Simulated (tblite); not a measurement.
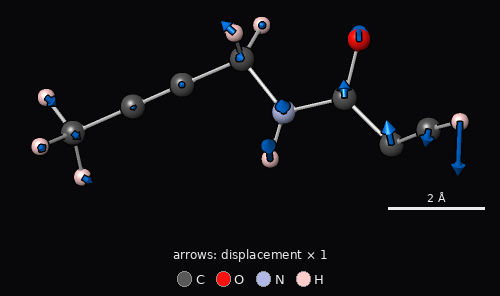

A relaxation of C$_{7}$H$_{7}$NO (charge +1, multiplicity 2). The starting structure is drawn; blue arrows show the displacements, at their true length. The two geometries are superimposed by the best rigid fit.

The picture is a ball-and-stick view, seen at a tilt.

Theory: GFN2-xTB geometry optimisation, gas phase (tblite 0.8.0). 

Q: Which element moves most?

A: Hydrogen: up to 1.28 Å, against 0.85 Å for oxygen.

Q: Describe the change and its energy.

A: The largest move after the best rigid fit is that of an H atom, 1.28 Å. By element the largest moves are H 1.28 Å, O 0.85 Å, C 0.62 Å, N 0.47 Å. Some distances before and after: C–C 1.309 → 1.202 Å, C–O 1.277 → 1.211 Å, C–C 1.469 → 1.417 Å, C–N 1.411 → 1.373 Å. Bond angles that change, for instance: C–C–C 116.6° → 175.9°, C–C–N 125.3° → 114.9°, N–C–H 115.1° → 105.0°. Groups turn about C–N by about 30°. After 86 geometry steps the energy has fallen by 1.832 eV.

Time and hardware: the GFN2-xTB geometry optimisation behind this (16 atoms in its input) took 1.9 s of wall time on one thread of Intel Xeon at 2.5 GHz, with a peak memory of 0.18 GiB. The host was shared with other jobs.
